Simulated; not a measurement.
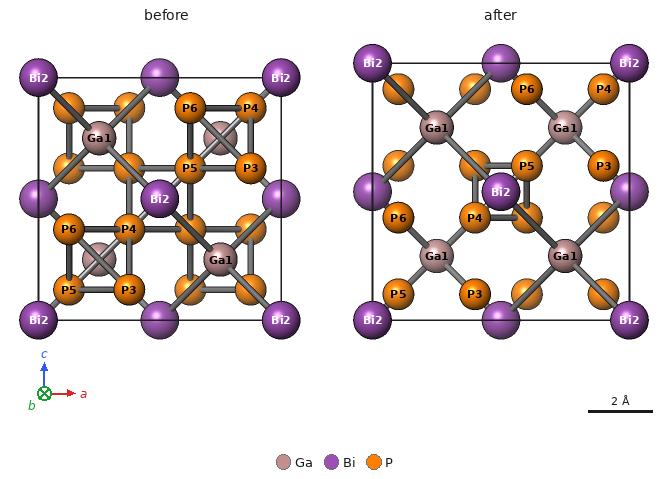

The structure of solid GaBiP$_{4}$ (built on the HoCdCu4 type) before (left) and after (right) a relaxation, at one scale.

Style: ball-and-stick. Shown: the conventional cell (4 times the calculation's cell), along the b axis. Lengths and directions refer to the drawn axes.

Case: HoCdCu4 type (F-43m, No. 216).

Method: DFT PBE, scalar-relativistic, plane waves, PAW.

The input:
```yaml
crystal:
  lattice:
    - [0.0, 3.7970472889, 3.7970472889]
    - [3.7970472889, 0.0, 3.7970472889]
    - [3.7970472889, 3.7970472889, 0.0]
  atoms:
    - { symbol: Ga, position: [0.25, 0.25, 0.25] }
    - { symbol: Bi, position: [0.0, 0.0, 0.0] }
    - { symbol: P, position: [0.62577, 0.12269, 0.62577] }
    - { symbol: P, position: [0.62577, 0.62577, 0.12269] }
    - { symbol: P, position: [0.62577, 0.62577, 0.62577] }
    - { symbol: P, position: [0.12269, 0.62577, 0.62577] }
basis:
  ecutwfc: 420
kpoints:
  mp_grid: { grid: [8, 8, 8] }
hamiltonian:
  xc: pbe
scf:
  occupations: { method: gaussian, width: 0.1 }
output:
  forces: true
  stress: true
  eigenvalues: true
relax:
  adjacent_minimum: "off"
  f_tol: 0.01
  max_steps: 80
  cell: { stress_tol: 0.05 }
```

Command:
```bash
dft run input.yaml --threads 1 --pin off --max-ram 2560MiB --backend cpu --events-out ev --progress --plain --runs-dir out
```

Question: What changed between the two?

Answer: Over 10 accepted moves (13 points after the start) the energy falls by 112 meV per atom. Largest force component: 0.064 eV/Å at the start, 0.00076 eV/Å at the end. Pressure: 1.20 GPa at the start and 0.02 GPa at the end. The line search rejected the trial step at point 5 of the run, counted from 0. At 2 points the geometry stayed and the basis and grid were re-selected for the new cell (energy shift of 1.6 meV per atom at most each time). The largest moves relative to the cell, 0.35 Å, are those of P3, P4, P5 and P6. P5 goes along [−1 1 −1]. Bi and Ga stay in place. Cell: a = b = c 7.594 → 8.041 Å (+5.9 %). Volume +18.7 %. Some distances before and after: P3–P4 2.668 → 3.393 Å, P3–P4 (another image) 2.701 → 2.293 Å, Ga1–Bi2 3.288 → 3.482 Å. The space group stays F-43m (No. 216). Cost: 2.1 min on 1 thread of Oxide Virtual Turin-like Processor (Zen 5), on a shared host, peak memory 0.47 GiB.
